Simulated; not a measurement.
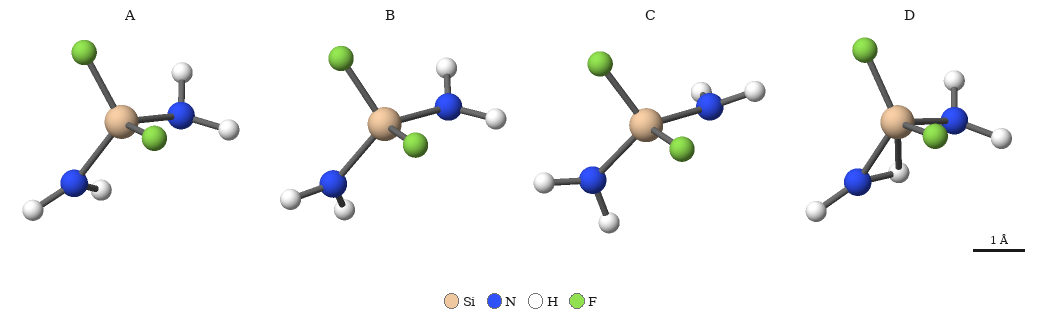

4 geometries from one relaxation of SiN₂H₄F₂ (started from a transition state, displaced along its imaginary mode), in shuffled order. A ball-and-stick model, seen from a free direction.

These are results of RKS PBE0-D4/def2-TZVP, not measurements. (force threshold 0.005 eV/Å; at most 200 steps)

> Put them in the order of the run, from the start to the converged end.

D, A, B, C. They are steps 0, 3, 12, 20, at +165.3 kJ/mol, +44.1 kJ/mol, +8.93 kJ/mol relative to the last. An H atom moves most after the best rigid fit: 1.17 Å. By element the largest moves are H 1.17 Å, N 0.43 Å, F 0.36 Å, Si 0.27 Å. Some distances before and after: H–N 1.523 → 3.052 Å, H–Si 1.837 → 2.371 Å, H–N 1.104 → 1.005 Å, N–Si 1.760 → 1.684 Å. Bond angles that change, for instance: Si–N–H 81.2° → 121.6°, H–N–H 141.8° → 112.7°, N–Si–N 86.5° → 110.4°. Among other motions, groups turn about N–Si by about 50°. The energy falls by 165.3 kJ/mol in 18 accepted moves (20 points after the start). The largest force component goes from 2.3 to 0.00091 eV/Å. The line search rejected the trial steps at points 14, 18 of the run, counted from 0. The forces were under the threshold at step 9 (counted from 0), but the run went on from there.

Cost: a run of the PBE0-D4/def2-TZVP calculation behind this (9 atoms in its input) needed 42 s of wall time on 4 threads of Arm Neoverse V2. The command was `dft run in.yaml --threads 4 --pin off --events-out ev --progress --plain --max-ram 9574MiB`. The host was shared, and the program was a development build.
